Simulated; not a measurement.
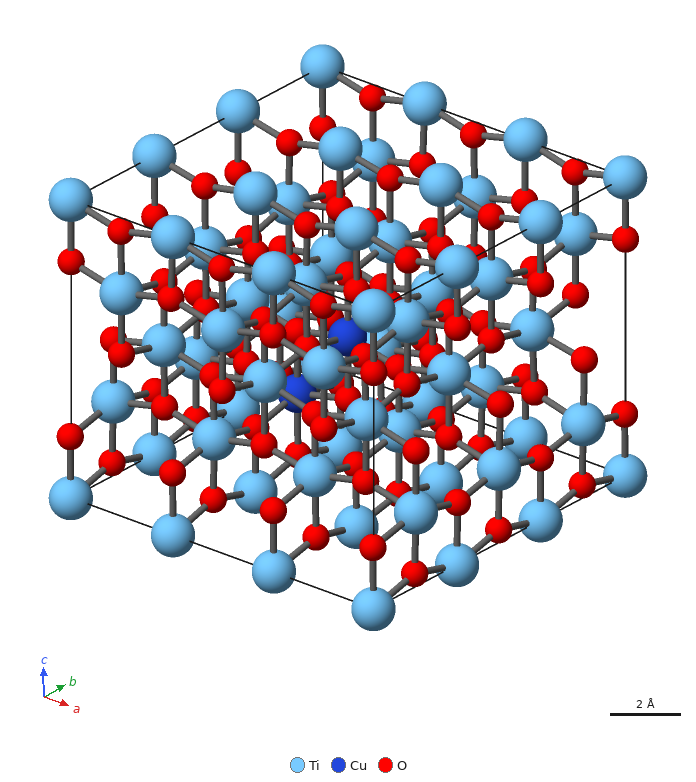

*The input geometry (ball-and-stick view of the cell of the calculation, seen at an oblique angle). An atom can appear more than once, as a periodic image.*

Near neighbours in the periodic cell (some may lie outside the picture): Ti has 6 O at 1.88 to 2.05 Å; Cu has 6 O at 1.89 to 1.98 Å; O has 3 Ti at 1.88 to 2.05 Å; O has 1 Cu at 1.89 to 1.98 Å and 2 Ti at 1.89 to 2.04 Å; O has 2 Cu at 1.93 to 1.98 Å and 1 Ti at 1.93 to 1.95 Å.

# Run report: Ti₃₄Cu₂O₇₂, geometry relaxation (part 1 of 3)

- system: Ti₃₄Cu₂O₇₂ (defect cell, 108 atoms in the cell)
- method: DFT, PBEsol, PAW, plane waves

Input
```yaml
crystal:
  lattice:
    - [11.311282, 0.000005, -0.000027]
    - [0.000005, 11.311282, -0.000027]
    - [-0.000023, -0.000023, 9.548388]
  atoms:
    - { symbol: Ti, position: [0.999042, 0.999823, 0.998857] }
    - { symbol: Ti, position: [0.000115, 0.330572, 0.998848] }
    - { symbol: Ti, position: [0.999721, 0.663505, 0.999728] }
    - { symbol: Ti, position: [0.335946, 0.000689, 0.999200] }
    - { symbol: Ti, position: [0.332805, 0.332168, 0.995967] }
    - { symbol: Ti, position: [0.335651, 0.666341, 0.997416] }
    - { symbol: Ti, position: [0.668091, 0.002081, 0.000732] }
    - { symbol: Ti, position: [0.664400, 0.334575, 0.000258] }
    - { symbol: Ti, position: [0.667155, 0.666866, 0.999119] }
    - { symbol: Ti, position: [0.999768, 0.167799, 0.247873] }
    - { symbol: Ti, position: [0.998840, 0.498303, 0.246614] }
    - { symbol: Ti, position: [0.001726, 0.830092, 0.248534] }
    - { symbol: Ti, position: [0.334596, 0.166385, 0.248930] }
    - { symbol: Ti, position: [0.328071, 0.830101, 0.251066] }
    - { symbol: Ti, position: [0.667901, 0.166145, 0.250570] }
    - { symbol: Ti, position: [0.667673, 0.501560, 0.249246] }
    - { symbol: Ti, position: [0.665417, 0.833996, 0.248042] }
    - { symbol: Ti, position: [0.165677, 0.000911, 0.747526] }
    - { symbol: Ti, position: [0.167379, 0.332530, 0.751513] }
    - { symbol: Ti, position: [0.163830, 0.667493, 0.750763] }
    - { symbol: Ti, position: [0.499926, 0.003072, 0.747501] }
    - { symbol: Ti, position: [0.499140, 0.331745, 0.754176] }
    - { symbol: Ti, position: [0.499601, 0.665949, 0.748677] }
    - { symbol: Ti, position: [0.833383, 0.001963, 0.746957] }
    - { symbol: Ti, position: [0.832679, 0.335810, 0.753364] }
    - { symbol: Ti, position: [0.835463, 0.665167, 0.749101] }
    - { symbol: Ti, position: [0.168611, 0.165448, 0.501384] }
    - { symbol: Ti, position: [0.164744, 0.502440, 0.501076] }
    - { symbol: Ti, position: [0.166926, 0.834169, 0.499844] }
    - { symbol: Ti, position: [0.500989, 0.167580, 0.503403] }
    - { symbol: Ti, position: [0.500158, 0.833721, 0.501986] }
    - { symbol: Ti, position: [0.836121, 0.167811, 0.500482] }
    - { symbol: Ti, position: [0.832327, 0.500300, 0.503045] }
    - { symbol: Ti, position: [0.832513, 0.830746, 0.502198] }
    - { symbol: Cu, position: [0.331262, 0.499927, 0.250116] }
    - { symbol: Cu, position: [0.498131, 0.499419, 0.502202] }
    - { symbol: O, position: [0.000230, 0.996126, 0.207217] }
    - { symbol: O, position: [0.998993, 0.333620, 0.206987] }
    - { symbol: O, position: [0.997875, 0.664853, 0.207895] }
    - { symbol: O, position: [0.332692, 0.002793, 0.206278] }
    - { symbol: O, position: [0.333126, 0.332741, 0.210045] }
    - { symbol: O, position: [0.335931, 0.666576, 0.210337] }
    - { symbol: O, position: [0.667469, 0.000658, 0.205290] }
    - { symbol: O, position: [0.664227, 0.332800, 0.208473] }
    - { symbol: O, position: [0.667911, 0.667212, 0.212294] }
    - { symbol: O, position: [0.002084, 0.165582, 0.456459] }
    - { symbol: O, position: [0.999747, 0.503168, 0.460718] }
    - { symbol: O, position: [0.001059, 0.835348, 0.461553] }
    - { symbol: O, position: [0.330238, 0.166626, 0.457632] }
    - { symbol: O, position: [0.331661, 0.499983, 0.457921] }
    - { symbol: O, position: [0.334958, 0.834855, 0.458801] }
    - { symbol: O, position: [0.667047, 0.167126, 0.453557] }
    - { symbol: O, position: [0.665799, 0.498657, 0.460538] }
    - { symbol: O, position: [0.667010, 0.834088, 0.458999] }
    - { symbol: O, position: [0.997688, 0.165144, 0.043399] }
    - { symbol: O, position: [0.998252, 0.498214, 0.041224] }
    - { symbol: O, position: [0.996769, 0.832051, 0.041958] }
    - { symbol: O, position: [0.331112, 0.166548, 0.043545] }
    - { symbol: O, position: [0.330872, 0.503130, 0.042426] }
    - { symbol: O, position: [0.332976, 0.833866, 0.041869] }
    - { symbol: O, position: [0.668354, 0.169387, 0.041373] }
    - { symbol: O, position: [0.667271, 0.498429, 0.038869] }
    - { symbol: O, position: [0.661136, 0.832453, 0.042371] }
    - { symbol: O, position: [0.001122, 0.998547, 0.793280] }
    - { symbol: O, position: [0.002212, 0.329802, 0.796395] }
    - { symbol: O, position: [0.998031, 0.665113, 0.791935] }
    - { symbol: O, position: [0.331279, 0.997840, 0.793252] }
    - { symbol: O, position: [0.332958, 0.332884, 0.794271] }
    - { symbol: O, position: [0.332557, 0.666342, 0.796134] }
    - { symbol: O, position: [0.665702, 0.001309, 0.793518] }
    - { symbol: O, position: [0.667130, 0.332811, 0.793189] }
    - { symbol: O, position: [0.665609, 0.667698, 0.788335] }
    - { symbol: O, position: [0.169126, 0.167921, 0.292182] }
    - { symbol: O, position: [0.167811, 0.494791, 0.292344] }
    - { symbol: O, position: [0.164477, 0.832848, 0.289759] }
    - { symbol: O, position: [0.501153, 0.163898, 0.290490] }
    - { symbol: O, position: [0.499873, 0.499519, 0.294713] }
    - { symbol: O, position: [0.501675, 0.833223, 0.290415] }
    - { symbol: O, position: [0.834280, 0.166853, 0.291021] }
    - { symbol: O, position: [0.833125, 0.498281, 0.291452] }
    - { symbol: O, position: [0.834676, 0.837431, 0.290472] }
    - { symbol: O, position: [0.165383, 0.998995, 0.956094] }
    - { symbol: O, position: [0.164657, 0.332963, 0.957853] }
    - { symbol: O, position: [0.167414, 0.666543, 0.955139] }
    - { symbol: O, position: [0.499069, 0.998434, 0.956397] }
    - { symbol: O, position: [0.503291, 0.333257, 0.952875] }
    - { symbol: O, position: [0.499355, 0.667376, 0.959309] }
    - { symbol: O, position: [0.833919, 0.999680, 0.956138] }
    - { symbol: O, position: [0.834665, 0.335535, 0.957835] }
    - { symbol: O, position: [0.836980, 0.663057, 0.957162] }
    - { symbol: O, position: [0.163984, 0.002453, 0.541666] }
    - { symbol: O, position: [0.168472, 0.333323, 0.544537] }
    - { symbol: O, position: [0.168046, 0.665307, 0.542725] }
    - { symbol: O, position: [0.498468, 0.000346, 0.545134] }
    - { symbol: O, position: [0.503252, 0.332334, 0.541033] }
    - { symbol: O, position: [0.501225, 0.663490, 0.539802] }
    - { symbol: O, position: [0.833191, 0.001863, 0.542215] }
    - { symbol: O, position: [0.833111, 0.332772, 0.542945] }
    - { symbol: O, position: [0.833425, 0.666696, 0.541470] }
    - { symbol: O, position: [0.166741, 0.168574, 0.711275] }
    - { symbol: O, position: [0.168837, 0.501410, 0.707172] }
    - { symbol: O, position: [0.165111, 0.836466, 0.706764] }
    - { symbol: O, position: [0.498834, 0.165775, 0.707381] }
    - { symbol: O, position: [0.499201, 0.501858, 0.708698] }
    - { symbol: O, position: [0.500639, 0.832136, 0.709055] }
    - { symbol: O, position: [0.830137, 0.165868, 0.708591] }
    - { symbol: O, position: [0.832488, 0.501397, 0.707945] }
    - { symbol: O, position: [0.835349, 0.832447, 0.704442] }
  symmetry: { detect: false }
kpoints:
  mp_grid: { grid: [1, 1, 1], shift: [0.25, 0.25, 0.25] }
hamiltonian:
  xc: pbesol
scf:
  occupations: { method: fermi_dirac, width: 0.01 }
relax:
  f_tol: 0.03
  max_steps: 80
  escape_saddle: false
  adjacent_minimum: "off"
output:
  forces: true
  eigenvalues: true
  populations: true
```

Launch command:
```bash
dft run in.yaml --threads 4 --pin off --max-ram 61750MiB --runs-dir r --events-out ev --progress --plain --backend cuda --devices 0, --max-vram 37GiB
```

Output
```
Pseudopotentials: kind: paw
Functional definition: PBEsol
  exchange = pbesol_x
  correlation = pbesol_c
Crystal: 108 atoms, lattice volume = 1221.669 Å³
Basis set: ecut = 420 eV, 23803 PW (Γ), exchange–correlation on 160×160×128 points (8 copies of the dense FFT grid, shifted against one another)
Bands: 547, of which v1, the nominal top of the filled ones, is band 439 counted from 1 (438 counted from 0)
Symmetry: 1 space group operations
k-points: 1
Non-local potential: Ti, projectors of the file, l = 0: 3, l = 1: 2, l = 2: 3, l = 3: 1
Non-local potential: Cu, projectors of the file, l = 0: 3, l = 1: 2, l = 2: 3, l = 3: 1
Non-local potential: O, projectors of the file, l = 0: 2, l = 1: 2, l = 2: 1
PAW form: soft (Blöchl's): semilocal exchange-correlation on the pseudo side does not see the compensation charge
PAW frozen core: Ti, regenerated for the run's functional, and the local potential with it (the file was generated under x = pbe(κ = 0.804, μ = 0.2195149727645171), c = pbe(β = 0.06672455060314922))
PAW frozen core: Cu, regenerated for the run's functional, and the local potential with it (the file was generated under x = pbe(κ = 0.804, μ = 0.2195149727645171), c = pbe(β = 0.06672455060314922))
PAW frozen core: O, regenerated for the run's functional, and the local potential with it (the file was generated under x = pbe(κ = 0.804, μ = 0.2195149727645171), c = pbe(β = 0.06672455060314922))
PAW one-centre angular grid: Ti, 590 points (default); XC on 64 Gauss nodes
PAW one-centre angular grid: Cu, 590 points (default); XC on 64 Gauss nodes
PAW one-centre angular grid: O, 110 points (default); XC on 64 Gauss nodes
Initial density: superposition of atomic densities (neutral atoms: chi_scale 0, normalization atom), corrected by the library's trained network
Initial wavefunctions: pseudopotential atomic-orbital guess
Functional: x = pbesol(κ = 0.804, μ = 0.12345679012345678), c = pbesol(β = 0.046)
SCF iter   1: F=—  HF=-137804.935046 eV  |F-HF|=—  |Δ(HF+E_count)|=         —  Δρ=2.47e-2  dr2=7.94e0  ethr=1.77e-3  ⟨swp⟩=5.0  Hψ=1809  notcnv=0  defer=94
preconditioner: auto → Resta (q_TF=auto, 2.582 Å⁻¹)  ε∞=8.4  [insulator: Δε(μ)=0.263 eV  Ē_g=9.462 eV  σ=0.010 eV  W_gap=1.00  n_scr=346 (ndim 8)  ℏωp=25.8 eV  f_vac=0.105  D(μ)=0.00/eV (n_scr^D=0)  ε∞_Penn≈8.4]
SCF iter   2: F=—  HF=-137804.945442 eV  |F-HF|=—  |Δ(HF+E_count)|=   1.04e-2  Δρ=4.01e-2  dr2=1.56e1  ethr=9.04e-4  ⟨swp⟩=3.0  Hψ=1077  notcnv=0  defer=102
preconditioner: auto → LDOS  [insulator: Δε(μ)=0.023 eV  Ē_g=9.685 eV  σ=0.010 eV  W_gap=0.51  n_scr=346 (ndim 8)  ℏωp=25.8 eV  f_vac=0.104  D(μ)=78.69/eV (n_scr^D=818)  ε∞_Penn≈8.1  β→1.0]
SCF iter   3: F=—  HF=-137803.790531 eV  |F-HF|=—  |Δ(HF+E_count)|=    1.15e0  Δρ=8.25e-3  dr2=8.45e-1  ethr=9.04e-4  ⟨swp⟩=2.0  Hψ=1075  notcnv=0  defer=102
SCF iter   4: F=—  HF=-137803.734896 eV  |F-HF|=—  |Δ(HF+E_count)|=   5.56e-2  Δρ=6.87e-3  dr2=6.22e-1  ethr=9.62e-5  ⟨swp⟩=4.0  Hψ=887  notcnv=0  defer=102
SCF iter   5: F=—  HF=-137803.659509 eV  |F-HF|=—  |Δ(HF+E_count)|=   7.54e-2  Δρ=3.57e-3  dr2=1.57e-1  ethr=7.08e-5  ⟨swp⟩=2.0  Hψ=636  notcnv=0  defer=101
SCF iter   6: F=—  HF=-137803.660402 eV  |F-HF|=—  |Δ(HF+E_count)|=   8.92e-4  Δρ=3.84e-3  dr2=1.61e-1  ethr=1.79e-5  ⟨swp⟩=3.0  Hψ=676  notcnv=0  defer=101
SCF iter   7: F=—  HF=-137803.658155 eV  |F-HF|=—  |Δ(HF+E_count)|=   2.25e-3  Δρ=2.56e-3  dr2=7.33e-2  ethr=1.79e-5  ⟨swp⟩=2.0  Hψ=452  notcnv=0  defer=101
SCF iter   8: F=—  HF=-137803.657982 eV  |F-HF|=—  |Δ(HF+E_count)|=   1.73e-4  Δρ=1.73e-3  dr2=3.74e-2  ethr=8.34e-6  ⟨swp⟩=2.0  Hψ=452  notcnv=0  defer=101
SCF iter   9: F=—  HF=-137803.660248 eV  |F-HF|=—  |Δ(HF+E_count)|=   2.27e-3  Δρ=1.26e-3  dr2=2.17e-2  ethr=4.26e-6  ⟨swp⟩=2.0  Hψ=456  notcnv=0  defer=101
SCF iter  10: F=—  HF=-137803.651450 eV  |F-HF|=—  |Δ(HF+E_count)|=   8.80e-3  Δρ=9.75e-4  dr2=1.58e-2  ethr=2.47e-6  ⟨swp⟩=2.0  Hψ=549  notcnv=0  defer=101
SCF iter  11: F=—  HF=-137803.651238 eV  |F-HF|=—  |Δ(HF+E_count)|=   2.12e-4  Δρ=8.29e-4  dr2=1.21e-2  ethr=1.80e-6  ⟨swp⟩=2.0  Hψ=452  notcnv=0  defer=101
SCF iter  12: F=—  HF=-137803.650613 eV  |F-HF|=—  |Δ(HF+E_count)|=   6.25e-4  Δρ=5.75e-4  dr2=5.73e-3  ethr=1.37e-6  ⟨swp⟩=2.0  Hψ=456  notcnv=0  defer=101
SCF iter  13: F=—  HF=-137803.650205 eV  |F-HF|=—  |Δ(HF+E_count)|=   4.08e-4  Δρ=4.56e-4  dr2=2.59e-3  ethr=6.53e-7  ⟨swp⟩=2.0  Hψ=462  notcnv=0  defer=101
SCF iter  14: F=—  HF=-137803.650155 eV  |F-HF|=—  |Δ(HF+E_count)|=   4.98e-5  Δρ=3.84e-4  dr2=1.75e-3  ethr=2.95e-7  ⟨swp⟩=2.0  Hψ=449  notcnv=0  defer=101
SCF iter  15: F=—  HF=-137803.650146 eV  |F-HF|=—  |Δ(HF+E_count)|=   9.42e-6  Δρ=2.48e-4  dr2=8.12e-4  ethr=2.00e-7  ⟨swp⟩=2.0  Hψ=548  notcnv=0  defer=101
SCF iter  16: F=—  HF=-137803.650118 eV  |F-HF|=—  |Δ(HF+E_count)|=   2.78e-5  Δρ=1.41e-4  dr2=2.60e-4  ethr=9.25e-8  ⟨swp⟩=1.0  Hψ=446  notcnv=0  defer=101
SCF iter  17: F=—  HF=-137803.650109 eV  |F-HF|=—  |Δ(HF+E_count)|=   8.75e-6  Δρ=8.75e-5  dr2=8.80e-5  ethr=2.96e-8  ⟨swp⟩=2.0  Hψ=449  notcnv=0  defer=101
SCF iter  18: F=—  HF=-137803.650109 eV  |F-HF|=—  |Δ(HF+E_count)|=   6.62e-7  Δρ=7.49e-5  dr2=6.78e-5  ethr=1.00e-8  ⟨swp⟩=1.0  Hψ=446  notcnv=0  defer=101
SCF iter  19: F=—  HF=-137803.650109 eV  |F-HF|=—  |Δ(HF+E_count)|=   3.86e-8  Δρ=4.78e-5  dr2=3.11e-5  ethr=7.72e-9  ⟨swp⟩=1.0  Hψ=446  notcnv=0  defer=101
SCF iter  20: F=-137803.650094 eV  HF=-137803.650108 eV  |F-HF|=1.35e-5  |Δ(HF+E_count)|=   5.50e-7  Δρ=3.28e-5  dr2=1.43e-5  ethr=2.56e-9  ⟨swp⟩=9.0  Hψ=1998  notcnv=0
relax step   1: F+E_penalty+E_count = -137803.65009449 eV  Δ(F+E_penalty+E_count) = +0.000e0 eV  max|allowed force component| = 1.540e0 eV/Å  Δτ_max = 0.0000 Å  (20 SCF iters, dr2 threshold 2.25e-5 eV, accepted)
Initial density: handed on by an earlier stage of this run
Initial wavefunctions: those handed on with the density
preconditioner: auto → Resta (q_TF=auto, 2.582 Å⁻¹)  ε∞=8.2  [insulator: Δε(μ)=0.108 eV  Ē_g=9.592 eV  σ=0.010 eV  W_gap=0.99  n_scr=346 (ndim 8)  ℏωp=25.8 eV  f_vac=0.101  D(μ)=1.79/eV (n_scr^D=0)  ε∞_Penn≈8.2]
preconditioner: auto → LDOS  [insulator: Δε(μ)=0.061 eV  Ē_g=9.590 eV  σ=0.010 eV  W_gap=0.91  n_scr=346 (ndim 8)  ℏωp=25.8 eV  f_vac=0.101  D(μ)=17.55/eV (n_scr^D=84)  ε∞_Penn≈8.2  β→1.0]
relax step   2: F+E_penalty+E_count = -137804.48917347 eV  Δ(F+E_penalty+E_count) = -8.391e-1 eV  max|allowed force component| = 8.225e-1 eV/Å  Δτ_max = 0.0415 Å  (10 SCF iters, dr2 threshold 1.00e-4 eV, accepted)
preconditioner: auto → Resta (q_TF=auto, 2.582 Å⁻¹)  ε∞=8.2  [insulator: Δε(μ)=0.519 eV  Ē_g=9.601 eV  σ=0.010 eV  W_gap=1.00  n_scr=346 (ndim 8)  ℏωp=25.8 eV  f_vac=0.101  D(μ)=0.00/eV (n_scr^D=0)  ε∞_Penn≈8.2]
relax step   3: F+E_penalty+E_count = -137804.82722532 eV  Δ(F+E_penalty+E_count) = -3.381e-1 eV  max|allowed force component| = 7.489e-1 eV/Å  Δτ_max = 0.2000 Å  (11 SCF iters, dr2 threshold 4.23e-5 eV, accepted)
preconditioner: auto → Resta (q_TF=auto, 2.582 Å⁻¹)  ε∞=8.2  [insulator: Δε(μ)=0.370 eV  Ē_g=9.604 eV  σ=0.010 eV  W_gap=1.00  n_scr=346 (ndim 8)  ℏωp=25.8 eV  f_vac=0.101  D(μ)=0.00/eV (n_scr^D=0)  ε∞_Penn≈8.2]
relax step   4: F+E_penalty+E_count = -137804.97748909 eV  Δ(F+E_penalty+E_count) = -1.503e-1 eV  max|allowed force component| = 2.047e-1 eV/Å  Δτ_max = 0.0634 Å  (8 SCF iters, dr2 threshold 1.00e-4 eV, accepted)
preconditioner: auto → Resta (q_TF=auto, 2.582 Å⁻¹)  ε∞=8.2  [insulator: Δε(μ)=0.350 eV  Ē_g=9.602 eV  σ=0.010 eV  W_gap=1.00  n_scr=346 (ndim 8)  ℏωp=25.8 eV  f_vac=0.102  D(μ)=0.00/eV (n_scr^D=0)  ε∞_Penn≈8.2]
relax step   5: F+E_penalty+E_count = -137804.99376035 eV  Δ(F+E_penalty+E_count) = -1.627e-2 eV  max|allowed force component| = 1.681e-1 eV/Å  Δτ_max = 0.0180 Å  (9 SCF iters, dr2 threshold 3.13e-6 eV, accepted)
preconditioner: auto → Resta (q_TF=auto, 2.582 Å⁻¹)  ε∞=8.2  [insulator: Δε(μ)=0.384 eV  Ē_g=9.606 eV  σ=0.010 eV  W_gap=1.00  n_scr=346 (ndim 8)  ℏωp=25.8 eV  f_vac=0.102  D(μ)=0.00/eV (n_scr^D=0)  ε∞_Penn≈8.2]
```

Run time: the PBEsol relaxation behind this (108 atoms in its input) took 70 s of wall time on one NVIDIA H100 GPU, with 4 threads of AMD EPYC 7R13. The host was shared with other jobs. The program was a development build.
